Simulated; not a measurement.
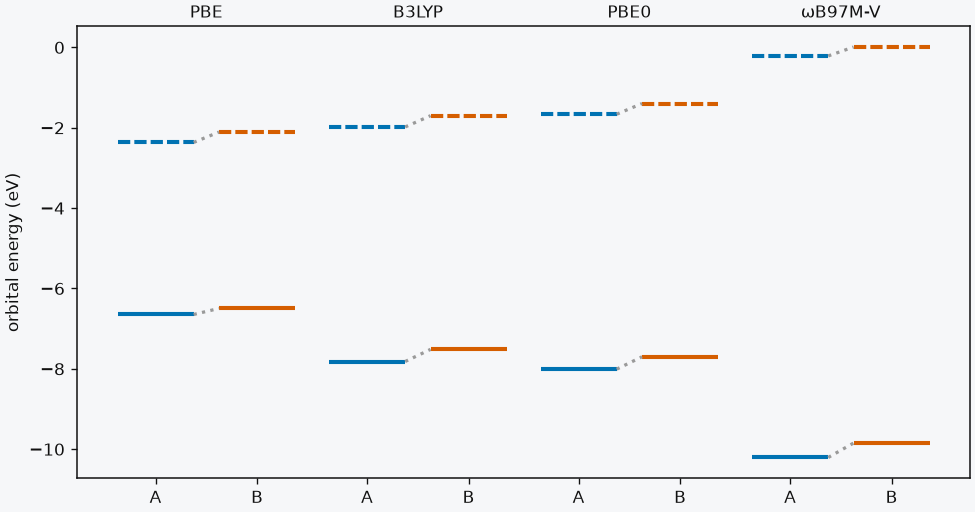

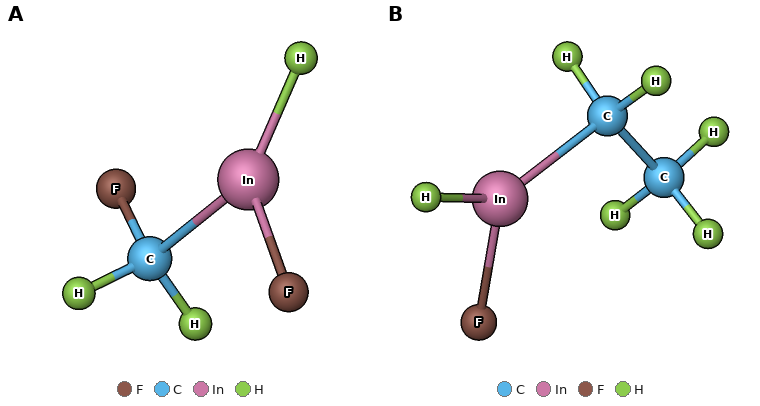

One change: A, CH₃F₂In (SMILES F[CH2][InH][F]), becomes B, C₂H₆FIn (SMILES C[CH2][InH][F]). F on C is replaced by CH₃. HOMO (solid) and LUMO (dashed) computed in def2-TZVPP at PBE0-D4/def2-TZVP geometries, both minima by their frequencies, gas phase. Empty levels above zero depend strongly on the basis.

### What does the change do to HOMO and LUMO?

PBE: the HOMO rises by 0.15 eV, the LUMO rises by 0.26 eV, and the separation goes from 4.28 to 4.39 eV. B3LYP: the HOMO rises by 0.30 eV, the LUMO rises by 0.28 eV, and the separation goes from 5.84 to 5.82 eV. PBE0: the HOMO rises by 0.31 eV, the LUMO rises by 0.27 eV, and the separation goes from 6.35 to 6.30 eV. ωB97M-V: the HOMO rises by 0.36 eV, the LUMO rises by 0.22 eV, and the separation goes from 9.99 to 9.86 eV.

### Do the functionals agree on the effect?

They agree on the direction for both levels; the HOMO shift lies between 0.15 and 0.36 eV and the LUMO shift between 0.22 and 0.28 eV, while the separations themselves differ by up to 5.7 eV between functionals.

Known limits of this run: core potentials past krypton; spin-orbit coupling is left out, and with In it can shift these values; one conformer of each flexible molecule.
